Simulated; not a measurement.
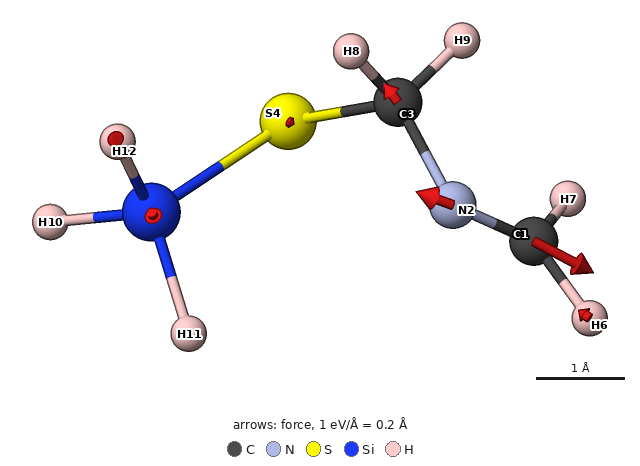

Starting geometry of C2H7NSSi (coarse preliminary run) with the computed forces as red arrows. The picture is a ball-and-stick view, seen from a free direction.

The start comes from a force field.

Level of theory: RKS PBE-D4/def2-SVP. Set-up: force threshold 0.03 eV/Å; at most 200 steps.

What follows when this structure is relaxed?

Answer. It isn't relaxed: the largest force vector, on a C atom, is 4.08 eV/Å. The final displacements have little in common with the starting forces (cosine between the two patterns 0.02). The energy falls by 7.36 kcal/mol in 15 geometry steps. The largest force component goes from 3.1 to 0.026 eV/Å. An H atom moves most after the best rigid fit: 0.83 Å. By element the largest moves are H 0.83 Å, N 0.50 Å, S 0.47 Å, C 0.35 Å, Si 0.23 Å. Some distances before and after: H–Si 1.453 → 1.502 Å, C–N 1.239 → 1.275 Å, C–H 1.141 → 1.107 Å, C–S 1.881 → 1.852 Å. Among the angles between lasting bonds that change: N–C–S 118.2° → 109.4°, C–N–C 112.7° → 119.7°, H–C–H 112.6° → 117.3°. Among other motions, groups turn about C–N by about 40°, C–S by about 30°. Cost: 30 s on 4 threads of Intel Xeon Platinum 8259CL @ 2.50GHz, with other jobs on the host.
